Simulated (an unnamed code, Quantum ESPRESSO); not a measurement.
# Ta(100), 5 layers against a metal electrode: the electrode's level over the Fermi level at a withheld member of a series

How the rows were computed: Quantum ESPRESSO 7.5, PBE, GBRV ultrasoft. The slab is relaxed neutral, then held. ESM with bc3: vacuum below and a metal electrode about 6 Å above the top atoms. Cold smearing of 0.02 Ry. Charges are set per cell from the starting area. The slabs take the lattice constants of the bulk relaxed by the same program. The series steps the charge of the slab (positive: electrons removed).

```
charge of the slab  electrode's level over the Fermi level (eV)
     1 ×10¹³ e/cm²                                        4.455
     2 ×10¹³ e/cm²                                        5.181
     3 ×10¹³ e/cm²                                        5.924
     6 ×10¹³ e/cm²                                        8.237
     7 ×10¹³ e/cm²                                        9.033
     8 ×10¹³ e/cm²                                        9.840
```

One more run was made and is withheld. What is the electrode's level over the Fermi level at 4.5 ×10¹³ e/cm²?

**Worked estimate.** The rows at 3 ×10¹³ e/cm² and 6 ×10¹³ e/cm² give a slope of (8.237 − (5.924))/(6 − (3)) = 0.771, so a straight line gives 7.081 eV. A parabola through these and the row at 2 ×10¹³ e/cm² gives 7.065 eV.

**The withheld run.** 7.065 eV. The line misses by +0.016 and the parabola by 0.000 eV. Both misses are under 5 % of the step from the nearer row.

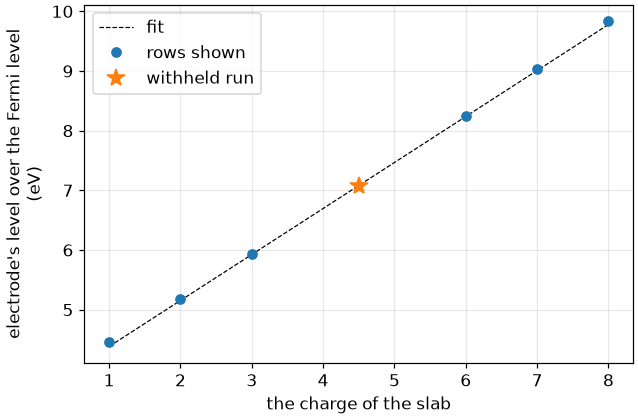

The rows shown, the fit and the withheld run.

**Limits.** Vacuum fills the gap; ions don't answer the charge; added electrons can spill towards the electrode at the most negative charges. Members without a usable value, or on the other side of zero field or charge, are not listed.

Measured cost of this study's runs, whether or not they are used above (Quantum ESPRESSO's pw.x, SCF, PBE, Ta, 5 atoms, k-mesh 8×8×1, cutoff 40 Ry): 10 runs, 82 s to 3.5 min each, on 4 MPI ranks of Intel Xeon Platinum 8488C (Sapphire Rapids), shared host.

[Logs are printed without paths, hosts, clocks, repeated set-up lines and the standing remarks that a program may print on its own settings, such as how far it seeks lower states.]
